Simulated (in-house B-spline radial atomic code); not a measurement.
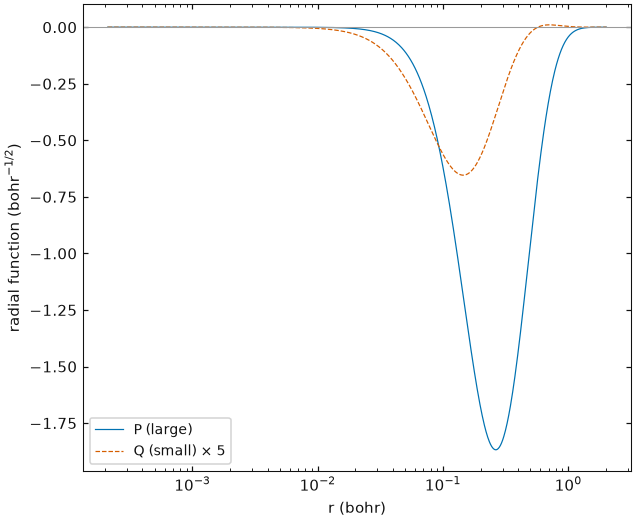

The Am³³⁺ ion in the configuration [Kr] 4d10 4f14 5s2. The calculation used an in-house B-spline radial code at this level: Dirac-Hartree-Fock, average of configuration, Fermi nucleus, basis-set limit.

The plot shows the large and small radial components of one occupied spinor.

Question: Which spinor (n, l, j) is it?

Answer: It is 4f5/2. The spinor has κ = 3: the large component has l = 3 and 0 radial nodes, the small one has l = 2. The small component carries 0.29 % of the norm; ⟨r⟩ = 0.318 bohr and the eigenvalue is −1434 eV. The nodes of P give n − l − 1 and its extent picks the shell; Q has as many nodes as P for κ < 0 and one more for κ > 0.

Cost: a run of the calculation behind this took 1.1 s (wall time) on one thread (processor not recorded).
